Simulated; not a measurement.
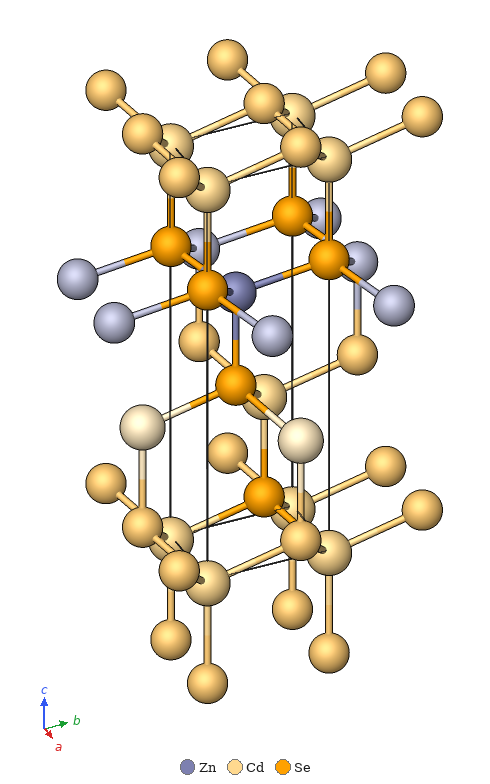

Structure drawing (ball-and-stick), viewed slightly off an axis. The lines enclose the conventional unit cell; boundary atoms appear with their images. Bonded atoms from the next cells complete the picture, in fainter colours.

ZnCd2Se3, space group P3m1 (No. 156), a = 4.265 Å, b = 4.265 Å, c = 10.521 Å, α = 90.00°, β = 90.00°, γ = 120.00°. Origin of the cell: a structure type filled with these elements by a generator (whether the compound takes this form wasn't checked). Earlier steps of the study may have refined or changed the cell and positions. A calculation with the program used it as input.

This one geometry was computed with an electronic-structure code (DFT, plane waves, PAW) at three levels of theory: r2SCAN, PBE and LDA.

Question: Which level gives the highest pressure at this volume, and what does that say about its equilibrium volume?

Answer: Highest: PBE (0.0 GPa), which points to the largest equilibrium volume. Lowest, with the smallest volume: LDA (-4.6 GPa). Levels within 0.5 GPa of each other can't be told apart.

Question: How does the band gap change with the level of theory?

Answer: LDA: a gap of 0.29 eV, direct; PBE: a gap of 0.55 eV, direct; r2SCAN: a gap of 1.04 eV, direct.

Question: Collect the results in a table.

Answer:
| level | cutoff (eV) | k-mesh of the run's cell | gap (eV) | pressure (GPa) |
| --- | --- | --- | --- | --- |
| r2SCAN | 500 | 12×12×4 | 1.04 | -1.6 |
| PBE | 420 | 12×12×4 | 0.55 | 0.0 |
| LDA | 420 | 12×12×4 | 0.29 | -4.6 |

Gaps are taken on the k-mesh, the band path or extra points of each run.

Wall time of the runs with 6 atoms in the input: PBE single point, 4.3 min; LDA single point, 4.5 min; r2SCAN single point, 6.2 min. They ran on one thread of Intel Xeon Platinum 8488C (Sapphire Rapids). Launch command: `dft run input.yaml --threads 1 --pin off --max-ram 2560MiB --backend cpu --events-out ev --progress --plain --runs-dir out`. The times give a sense of scale, and aren't a controlled comparison. The hosts were shared, so the times are rough. The program was a development build.
